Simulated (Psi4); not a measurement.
**LiH (SMILES [LiH]): r2SCAN/cc-pVTZ**

Aim: the energy change on altering one bond length of LiH at r2SCAN/cc-pVTZ, from 2 runs. 

The calculation is run with Psi4 1.11.

## (1) The molecule

LiH has 2 atoms, charge 0, and is taken as a singlet. SMILES: `[LiH]`. Geometry: the measured bond length.

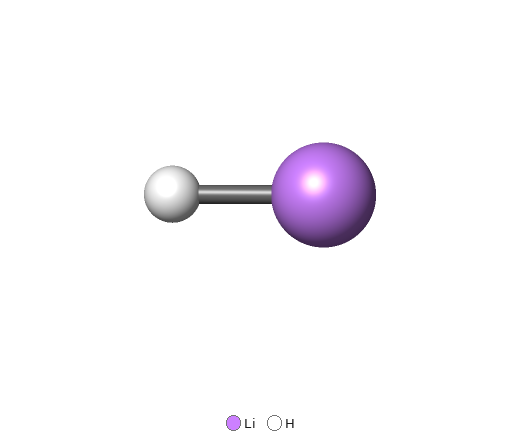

The structure, seen from a chosen angle (lithium purple, hydrogen white).

## (2) Energy and gradient at r2SCAN/cc-pVTZ

File hli.dat:

```
memory 1600 mb

molecule molecule1 {
  Li     0.000000     0.000000     0.000000
  H      0.000000     0.000000     1.595700
  units angstrom
  symmetry c1
  no_reorient
  no_com
}

set basis cc-pVTZ
set puream true
set e_convergence 1e-09
set d_convergence 1e-08
set scf_type pk
set dft_radial_points 99
set dft_spherical_points 590

e, wfn = gradient('r2scan', return_wfn=True)
oeprop(wfn, 'WIBERG_LOWDIN_INDICES', 'MULLIKEN_CHARGES', 'DIPOLE')
```

Command:

```console
$ psi4 hli.dat hli.out -n 1
```

hli.out:

```text
[...]
  Running in c1 symmetry.
[...]
  Nuclear repulsion =    0.994881012727956
[...]
  Multiplicity = 1
[...]
  Nalpha       = 2
  Nbeta        = 2
[...]
    Number of basis functions: 44
[...]
   @RKS iter   1:    -8.01973825317272   -1.40885e-01   4.53483e-03 ADIIS/DIIS
[...]
   @RKS iter   9:    -8.06722240525271   -4.14069e-12   3.31185e-09 DIIS
[...]
    Orbital Energies [Eh]
    ---------------------
    Doubly Occupied:
       1A     -1.924919     2A     -0.165100
    Virtual:
       3A     -0.017132     4A      0.016156     5A      0.016156
       6A      0.086319     7A      0.122873     8A      0.122873
       9A      0.134084    10A      0.160656    11A      0.185452
      12A      0.185452    13A      0.194394    14A      0.194394
      15A      0.298300    16A      0.377134    17A      0.395141
      18A      0.395141    19A      0.490918    20A      0.490918
      21A      0.493583    22A      0.511806    23A      0.511807
      24A      0.522740    25A      0.522740    26A      0.621047
[...]
  @RKS Final Energy:    -8.06722240525271
   => Energetics <=
    Nuclear Repulsion Energy =              0.9948810127279565
    One-Electron Energy =                 -12.4622163139717141
    Two-Electron Energy =                   5.6221389138126794
    DFT Exchange-Correlation Energy =      -2.2220260178216269
    Empirical Dispersion Energy =           0.0000000000000000
    VV10 Nonlocal Energy =                  0.0000000000000000
    Total Energy =                         -8.0672224052527053
[...]
  -Total Gradient:
     Atom            X                  Y                   Z
    ------   -----------------  -----------------  -----------------
       1        0.000000000000     0.000000000000     0.001085109078
       2       -0.000000000000     0.000000000000    -0.001050789694
[...]
 Multipole Moments:
 ------------------------------------------------------------------------------------
     Multipole            Electronic (a.u.)      Nuclear  (a.u.)        Total (a.u.)
 ------------------------------------------------------------------------------------
 L = 1.  Multiply by 2.5417464519 to convert [e a0] to [Debye]
 Dipole X            :          0.0000000            0.0000000            0.0000000
 Dipole Y            :         -0.0000000            0.0000000           -0.0000000
 Dipole Z            :         -5.3074577            3.0154360           -2.2920218
 Magnitude           :                                                    2.2920218
[...]
  Mulliken Charges: (a.u.)
   Center  Symbol    Alpha    Beta     Spin     Total
       1    LI     1.41627  1.41627  0.00000  0.16745
       2     H     0.58373  0.58373  0.00000 -0.16745
   Total alpha =  2.00000, Total beta =  2.00000, Total charge =  0.00000
  Wiberg Bond Indices using Orthogonal Lowdin Orbitals:
[...]
```

It took 9.3 s on 1 thread of AMD EPYC 7R43 (Zen 3), shared host; peak memory 0.68 GiB.

## (3) The distorted shape, same level

File job.in:

```
memory 1.6 GB

molecule mol {
  0 1
  Li     0.000000     0.000000    -1.276600
  H      0.000000     0.000000     1.595700
  units angstrom
  symmetry c1
}

set {
  reference rks
  puream true
  e_convergence 1e-09
  d_convergence 1e-08
  scf_type pk
  dft_radial_points 99
  dft_spherical_points 590
}

e_tot, wfn = gradient('r2scan/cc-pVTZ', return_wfn=True)
oeprop(wfn, 'QUADRUPOLE', 'MAYER_INDICES', 'DIPOLE', title='R2SCAN')
```

Command:

```console
$ psi4 -i job.in -o job.out -n 1
```

job.out:

```text
[...]
  Running in c1 symmetry.
[...]
  Nuclear repulsion =    0.552703976607597
[...]
  Multiplicity = 1
[...]
  Nalpha       = 2
  Nbeta        = 2
[...]
    Number of basis functions: 44
[...]
   @RKS iter   1:    -7.94178979981475   -7.49091e-02   4.30044e-03 ADIIS/DIIS
[...]
   @RKS iter  12:    -8.00982871741501   -1.71063e-12   2.11592e-09 DIIS
[...]
    Orbital Energies [Eh]
    ---------------------
    Doubly Occupied:
       1A     -2.014794     2A     -0.141284
    Virtual:
       3A     -0.083690     4A     -0.021912     5A     -0.021912
       6A      0.024582     7A      0.095419     8A      0.095419
       9A      0.096398    10A      0.108043    11A      0.147295
      12A      0.147295    13A      0.152178    14A      0.152178
      15A      0.209715    16A      0.350905    17A      0.350905
      18A      0.351145    19A      0.407518    20A      0.447507
      21A      0.447507    22A      0.472539    23A      0.472539
      24A      0.475402    25A      0.475402    26A      0.549934
[...]
  @RKS Final Energy:    -8.00982871741501
   => Energetics <=
    Nuclear Repulsion Energy =              0.5527039766075967
    One-Electron Energy =                 -11.3912043754635572
    Two-Electron Energy =                   4.9586253647004943
    DFT Exchange-Correlation Energy =      -2.1299536832595458
    Empirical Dispersion Energy =           0.0000000000000000
    VV10 Nonlocal Energy =                  0.0000000000000000
    Total Energy =                         -8.0098287174150116
[...]
  -Total Gradient:
     Atom            X                  Y                   Z
    ------   -----------------  -----------------  -----------------
       1       -0.000000000000    -0.000000000000    -0.025043071542
       2        0.000000000000     0.000000000000     0.025066138634
[...]
 Multipole Moments:
 ------------------------------------------------------------------------------------
     Multipole            Electronic (a.u.)      Nuclear  (a.u.)        Total (a.u.)
 ------------------------------------------------------------------------------------
 L = 1.  Multiply by 2.5417464519 to convert [e a0] to [Debye]
 Dipole X            :          0.0000000            0.0000000            0.0000000
 Dipole Y            :          0.0000000            0.0000000            0.0000000
 Dipole Z            :         -5.9533075            2.7008162           -3.2524912
 Magnitude           :                                                    3.2524912
 L = 2.  Multiply by 1.3450342976 to convert [e a0^2] to [Debye ang]
 Quadrupole XX       :         -5.2836088            0.0000000           -5.2836088
 Quadrupole XY       :          0.0000000            0.0000000            0.0000000
[...]
```

Run time: 11 s. Hardware: 1 thread of AMD EPYC 7R43 (Zen 3), shared host; peak memory 0.67 GiB.

## (4) Results

At r2SCAN/cc-pVTZ:

```
                                                          quantity        value
                                         first shape: total energy  -8.06722 Eh
                                        first shape: dipole moment       5.83 D
                                          first shape: HOMO energy     -4.49 eV
                                          first shape: LUMO energy     -0.47 eV
                                        first shape: HOMO–LUMO gap      4.03 eV
                             first shape: largest force on an atom   0.056 eV/Å
                                     distorted shape: total energy  -8.00983 Eh
                                    distorted shape: dipole moment       8.27 D
                                      distorted shape: HOMO energy     -3.84 eV
                                      distorted shape: LUMO energy     -2.28 eV
                                    distorted shape: HOMO–LUMO gap      1.57 eV
                         distorted shape: largest force on an atom   1.289 eV/Å
energy change with the Li1–H2 bond stretched from 1.596 to 2.872 Å     1.562 eV
```

**Reading.** One bond (distorted shape) is far stretched, which a spin-restricted single reference describes badly; a broken-symmetry solution may lie lower. With the Li1–H2 bond stretched from 1.596 to 2.872 Å the energy rises by 1.56 eV (151 kJ/mol). The first shape isn't relaxed at this level, so the change isn't measured from a minimum. A restricted reference can't describe the breaking bond well at this length.
